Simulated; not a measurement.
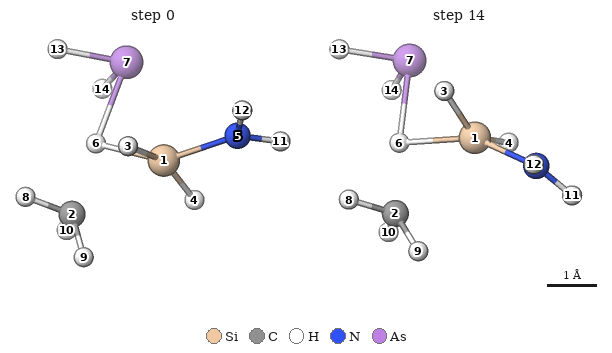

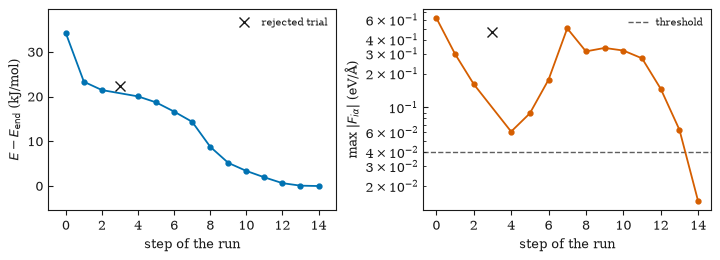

First and last geometry of a constrained relaxation of CH$_{10}$AsNSi, with the history of the run. Style: ball-and-stick. Shown at a tilt.

The reaction that was planned forms Si1–As7, C2–H6 and breaks Si1–C2, H6–As7 (atoms numbered from 1 in input order).

Method: RKS PBE0-D4/def2-SVP. (held fixed: the distance between atoms 1 (Si) and 7 (As), the distance between atoms 2 (C) and 6 (H), the distance between atoms 1 (Si) and 2 (C), the distance between atoms 6 (H) and 7 (As), counting from 1; force threshold 0.04 eV/Å; at most 150 steps)

Q: What do the curves and the structures tell?

A: It converged. The largest move after the best rigid fit is that of H4, 1.27 Å. By element the largest moves are H 1.27 Å, N 0.67 Å, As 0.55 Å, Si 0.51 Å, C 0.42 Å. Near-neighbour distances that change, for instance: Si1–H6 1.762 → 1.790 Å, As7–H13 1.508 → 1.528 Å, Si1–H3 1.472 → 1.490 Å, C2–H10 1.088 → 1.099 Å. Among the angles between lasting bonds that change: H3–Si1–H4 158.0° → 143.0°, H6–As7–H14 76.2° → 86.0°, H6–As7–H13 77.1° → 86.0°. After 13 accepted moves (14 points after the start) the energy has fallen by 34.2 kJ/mol. The largest force component left free by the constraints goes from 0.62 to 0.015 eV/Å. The line search rejected the trial step at point 3 of the run, counted from 0.

The PBE0-D4/def2-SVP run behind this (14 atoms in its input) needed 29 s of wall time on 8 threads of Arm Neoverse V1. Command: `dft run in.yaml --threads 8 --pin off --events-out ev --progress --plain --max-ram 19148MiB`. The host was shared, so the time is rough. The program was a development build.
